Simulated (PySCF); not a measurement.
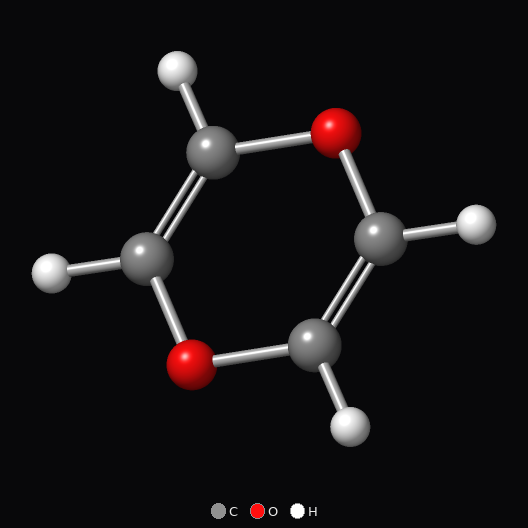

Figure drawn from computed geometries.

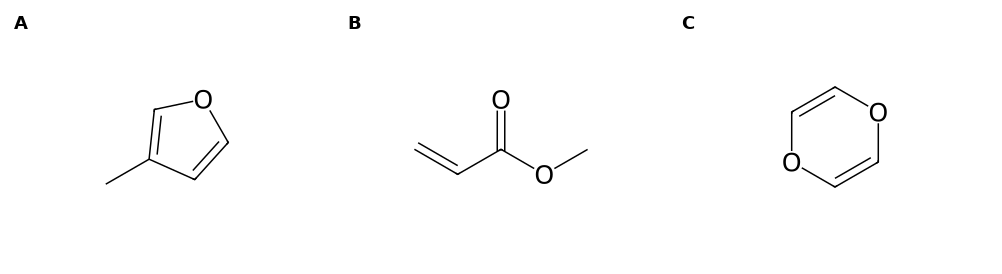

> The first picture shows one of the molecules drawn in the second. Which?

C, `C1=COC=CO1`.

Timing: 3 timed runs behind this (inputs of 10 to 12 atoms) took 14 to 25 s of wall time each, on one thread (processor not recorded).
